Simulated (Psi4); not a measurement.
**C2H4Br2 (1,2-dibromoethane): B3LYP/def2-SVP**

What is the vertical singlet–triplet gap of C2H4Br2 (1,2-dibromoethane) at B3LYP/def2-SVP? The job is set up through a QCSchema input.

The calculation is run with Psi4 1.11.

1 further run of the same task is left out (set aside as unsound or not needed).

**1. Starting point**

C2H4Br2 has 8 atoms, charge 0, and is taken as a singlet. SMILES: `BrCCBr`. Geometry: relaxed at PBE0-D4/def2-TZVP. This is a higher conformer, about 8 kJ/mol above the lowest found by a separate search.

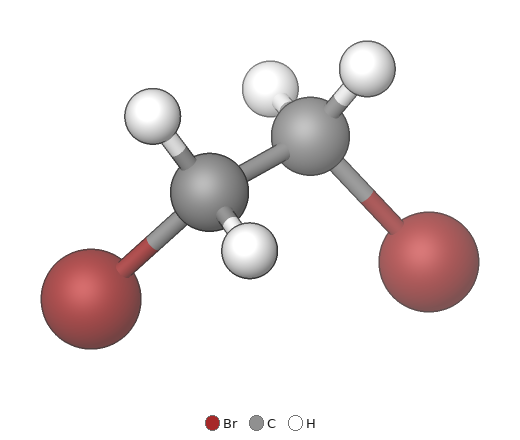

The structure, seen from a chosen angle (bromine red, carbon grey, hydrogen white).

**2. Energy and gradient at B3LYP/def2-SVP**

Contents of input.json:

```json
{
  "schema_name": "qcschema_input",
  "schema_version": 1,
  "molecule": {
    "schema_name": "qcschema_molecule",
    "schema_version": 2,
    "symbols": ["Br", "C", "C", "Br", "H", "H", "H", "H"],
    "geometry": [-4.03815576, 0.38304749, -1.26762828, -0.85888052, 1.13855999, 0.38626002, 1.20659013, -0.67803373, -0.3050018, 0.65649086, -4.04250213, 1.03330224, -0.34411913, 3.03754577, -0.22657816, -1.23588089, 1.145363, 2.40694416, 1.40538932, -0.88174621, -2.34061478, 2.99086954, -0.03703863, 0.5022892],
    "molecular_charge": 0,
    "molecular_multiplicity": 1,
    "fix_symmetry": "c1"
  },
  "driver": "gradient",
  "model": {
    "method": "b3lyp",
    "basis": "def2-SVP"
  },
  "keywords": {
    "reference": "rks",
    "puream": true,
    "e_convergence": 1e-09,
    "d_convergence": 1e-08,
    "scf_type": "pk",
    "dft_radial_points": 99,
    "dft_spherical_points": 590
  }
}
```

Command:

```sh
$ psi4 --qcschema input.json -n 1 --memory 1600MB
```

stdout, shortened:

```text
[...]
  Running in c1 symmetry.
[...]
  Nuclear repulsion =  454.333054278566010
[...]
  Multiplicity = 1
[...]
  Nalpha       = 43
  Nbeta        = 43
[...]
    Number of basis functions: 112
[...]
   @RKS iter   1: -5225.65295447931931   -2.47425e+00   1.71232e-02 DIIS/ADIIS
[...]
   @RKS iter  11: -5226.30332005000128   -7.27596e-12   3.19454e-09 DIIS
[...]
    Orbital Energies [Eh]
    ---------------------
    Doubly Occupied:
       1A   -482.782933     2A   -482.782920     3A    -62.465165
       4A    -62.465154     5A    -56.297547     6A    -56.297538
       7A    -56.293802     8A    -56.293794     9A    -56.293733
      10A    -56.293719    11A    -10.254590    12A    -10.254491
      13A     -8.683673    14A     -8.683659    15A     -6.517449
      16A     -6.517447    17A     -6.504128    18A     -6.504126
      19A     -6.503847    20A     -6.503844    21A     -2.631637
      22A     -2.631637    23A     -2.627938    24A     -2.627937
      25A     -2.627712    26A     -2.627711    27A     -2.617197
      28A     -2.617197    29A     -2.617196    30A     -2.617195
      31A     -0.850487    32A     -0.789106    33A     -0.714007
      34A     -0.615532    35A     -0.490685    36A     -0.478781
[...]
  @RKS Final Energy: -5226.30332005000128
   => Energetics <=
    Nuclear Repulsion Energy =            454.3330542785660100
    One-Electron Energy =               -8175.6730140693161957
    Two-Electron Energy =                2651.9250050176392506
    DFT Exchange-Correlation Energy =    -156.8883652768908235
    Empirical Dispersion Energy =           0.0000000000000000
    VV10 Nonlocal Energy =                  0.0000000000000000
    Total Energy =                      -5226.3033200500012754
[...]
 Multipole Moments:
 ------------------------------------------------------------------------------------
     Multipole            Electronic (a.u.)      Nuclear  (a.u.)        Total (a.u.)
 ------------------------------------------------------------------------------------
 L = 1.  Multiply by 2.5417464519 to convert [e a0] to [Debye]
 Dipole X            :         -6.1418824            6.7820223            0.6401399
 Dipole Y            :         -6.7852439            7.4924095            0.7071656
 Dipole Z            :         -0.5197734            0.5739329            0.0541595
 Magnitude           :                                                    0.9554033
[...]
  -Total Gradient:
     Atom            X                  Y                   Z
    ------   -----------------  -----------------  -----------------
       1        0.008590945308     0.000794956311     0.003810169435
       2       -0.000386046969    -0.000434002280     0.001723199389
       3       -0.000218697815    -0.000278101965    -0.001805259278
       4        0.000199723078     0.008934616879    -0.003073134092
       5       -0.001824492338    -0.005865875068     0.001092070312
       6        0.000395077530    -0.000647245994    -0.006497736324
       7       -0.001178143721    -0.000212142600     0.006485960761
       8       -0.005580257390    -0.002294305176    -0.001735433738
[...]
```

The result, in JSON:

```text
{
 "driver": "gradient",
 "model": {
  "method": "b3lyp",
  "basis": "def2-SVP"
 },
 "success": true,
 "return_result": [0.008590945307813694, 0.0007949563109014221, 0.003810169434571048, -0.00038604696858363097, -0.00043400227962934676, 0.0017231993893095168, -0.00021869781543448763, -0.00027810196483077365, -0.0018052592780432065, 0.00019972307780475804, 0.00893461687880813, -0.003073134092184522, -0.001824492338181452, -0.005865875067560478, 0.00109207031229612, 0.000395077529940939, -0.0006472459940716534, -0.00649773632371034, -0.0011781437214866027, -0.000212142599580592, 0.00648596076109953, -0.005580257389861065, -0.0022943051756275368, -0.0017354337375697915],
 "properties": {
  "calcinfo_nbasis": 112,
  "calcinfo_nmo": 112,
  "calcinfo_nalpha": 43,
  "calcinfo_nbeta": 43,
  "calcinfo_natom": 8,
  "nuclear_repulsion_energy": 454.333054278566,
  "return_energy": -5226.303320050001,
  "return_gradient": [0.008590945307813694, 0.0007949563109014221, 0.003810169434571048, -0.00038604696858363097, -0.00043400227962934676, 0.0017231993893095168, -0.00021869781543448763, -0.00027810196483077365, -0.0018052592780432065, 0.00019972307780475804, 0.00893461687880813, -0.003073134092184522, -0.001824492338181452, -0.005865875067560478, 0.00109207031229612, 0.000395077529940939, -0.0006472459940716534, -0.00649773632371034, -0.0011781437214866027, -0.000212142599580592, 0.00648596076109953, -0.005580257389861065, -0.0022943051756275368, -0.0017354337375697915],
  "scf_one_electron_energy": -8175.673014069316,
  "scf_two_electron_energy": 2651.9250050176393,
  "scf_xc_energy": -156.88836527689082,
  "scf_dipole_moment": [0.6401398957918829, 0.7071655972429358, 0.0541594741420911],
  "scf_total_energy": -5226.303320050001,
  "scf_total_gradient": [0.008590945307813694, 0.0007949563109014221, 0.003810169434571048, -0.00038604696858363097, -0.00043400227962934676, 0.0017231993893095168, -0.00021869781543448763, -0.00027810196483077365, -0.0018052592780432065, 0.00019972307780475804, 0.00893461687880813, -0.003073134092184522, -0.001824492338181452, -0.005865875067560478, 0.00109207031229612, 0.000395077529940939, -0.0006472459940716534, -0.00649773632371034, -0.0011781437214866027, -0.000212142599580592, 0.00648596076109953, -0.005580257389861065, -0.0022943051756275368, -0.0017354337375697915],
  "scf_iterations": 11
 }
}
```

Run time: 28 s. Hardware: 1 thread of Intel Xeon Platinum 8488C (Sapphire Rapids), shared host; peak memory 0.65 GiB.

**3. The triplet: a single-point energy at UB3LYP/def2-SVP**

Contents of job.json:

```json
{
  "schema_name": "qcschema_input",
  "schema_version": 1,
  "molecule": {
    "schema_name": "qcschema_molecule",
    "schema_version": 2,
    "symbols": ["Br", "C", "C", "Br", "H", "H", "H", "H"],
    "geometry": [-4.03815576, 0.38304749, -1.26762828, -0.85888052, 1.13855999, 0.38626002, 1.20659013, -0.67803373, -0.3050018, 0.65649086, -4.04250213, 1.03330224, -0.34411913, 3.03754577, -0.22657816, -1.23588089, 1.145363, 2.40694416, 1.40538932, -0.88174621, -2.34061478, 2.99086954, -0.03703863, 0.5022892],
    "molecular_charge": 0,
    "molecular_multiplicity": 3,
    "fix_symmetry": "c1"
  },
  "driver": "energy",
  "model": {
    "method": "b3lyp",
    "basis": "def2-SVP"
  },
  "keywords": {
    "reference": "uks",
    "puream": true,
    "e_convergence": 1e-09,
    "d_convergence": 1e-08,
    "scf_type": "pk",
    "dft_radial_points": 99,
    "dft_spherical_points": 590,
    "maxiter": 200,
    "scf_properties": ["LOWDIN_CHARGES", "MULLIKEN_CHARGES", "QUADRUPOLE"]
  }
}
```

Command:

```sh
$ psi4 --qcschema job.json -n 1 --memory 1600MB
```

stdout, shortened:

```text
[...]
  Running in c1 symmetry.
[...]
  Nuclear repulsion =  454.333054278566010
[...]
  Multiplicity = 3
[...]
  Nalpha       = 44
  Nbeta        = 42
[...]
    Number of basis functions: 112
[...]
   @UKS iter   1: -5225.38207891523052   -2.20338e+00   1.72345e-02 DIIS/ADIIS
[...]
   @UKS iter  22: -5226.09099662561039   -1.18234e-11   6.41372e-09 DIIS
[...]
   @S^2 Observed:                2.002621328E+00
[...]
  @UKS Final Energy: -5226.09099662561039
   => Energetics <=
    Nuclear Repulsion Energy =            454.3330542785660100
    One-Electron Energy =               -8174.2260096080281073
    Two-Electron Energy =                2650.6871056827822031
    DFT Exchange-Correlation Energy =    -156.8851469789304360
    Empirical Dispersion Energy =           0.0000000000000000
    VV10 Nonlocal Energy =                  0.0000000000000000
    Total Energy =                      -5226.0909966256103871
[...]
 Multipole Moments:
 ------------------------------------------------------------------------------------
     Multipole            Electronic (a.u.)      Nuclear  (a.u.)        Total (a.u.)
 ------------------------------------------------------------------------------------
 L = 1.  Multiply by 2.5417464519 to convert [e a0] to [Debye]
 Dipole X            :         -6.4441334            6.7820223            0.3378889
 Dipole Y            :         -7.1194791            7.4924095            0.3729304
 Dipole Z            :         -0.5452548            0.5739329            0.0286781
 Magnitude           :                                                    0.5040520
 L = 2.  Multiply by 1.3450342976 to convert [e a0^2] to [Debye ang]
 Quadrupole XX       :       -499.0324759          462.4043229          -36.6281530
 Quadrupole XY       :        323.3404058         -322.0390062            1.3013996
[...]
  Mulliken Charges: (a.u.)
   Center  Symbol    Alpha    Beta     Spin     Total
       1    BR    17.86275 17.15532  0.70743 -0.01807
       2     C     3.13583  2.90564  0.23019 -0.04146
       3     C     3.13599  2.90549  0.23050 -0.04148
       4    BR    17.86303 17.15489  0.70814 -0.01792
       5     H     0.48330  0.46715  0.01615  0.04955
       6     H     0.51788  0.47217  0.04571  0.00996
       7     H     0.51789  0.47218  0.04571  0.00993
       8     H     0.48333  0.46716  0.01617  0.04950
   Total alpha = 44.00000, Total beta = 42.00000, Total charge = -0.00000
[...]
```

The result, in JSON:

```text
{
 "driver": "energy",
 "model": {
  "method": "b3lyp",
  "basis": "def2-SVP"
 },
 "success": true,
 "return_result": -5226.09099662561,
 "properties": {
  "calcinfo_nbasis": 112,
  "calcinfo_nmo": 112,
  "calcinfo_nalpha": 44,
  "calcinfo_nbeta": 42,
  "calcinfo_natom": 8,
  "nuclear_repulsion_energy": 454.333054278566,
  "return_energy": -5226.09099662561,
  "scf_one_electron_energy": -8174.226009608028,
  "scf_two_electron_energy": 2650.687105682782,
  "scf_xc_energy": -156.88514697893044,
  "scf_dipole_moment": [0.3378888678324685, 0.3729304149194421, 0.028678132876721274],
  "scf_total_energy": -5226.09099662561,
  "scf_iterations": 22
 }
}
```

It took 48 s on 1 thread of Intel Xeon Platinum 8488C (Sapphire Rapids), shared host; peak memory 0.65 GiB.

**4. What came out**

At B3LYP/def2-SVP:

| quantity | value |
| --- | --- |
| singlet: total energy | -5226.30332 Eh |
| singlet: dipole moment | 2.43 D |
| singlet: HOMO energy | -7.40 eV |
| singlet: LUMO energy | -0.34 eV |
| singlet: HOMO–LUMO gap | 7.06 eV |
| singlet: largest force on an atom | 0.486 eV/Å |
| triplet: total energy | -5226.09100 Eh |
| triplet: dipole moment | 1.28 D |
| triplet: HOMO energy (highest over α and β) | -1.85 eV |
| triplet: ⟨S²⟩ | 2.003 |
| vertical energy of the triplet above the singlet | 5.778 eV |

In words: At this shape the triplet lies 5.78 eV (557 kJ/mol) above the singlet. The largest force (singlet) is 0.49 eV/Å: the shape isn't a stationary point for this species at this level.
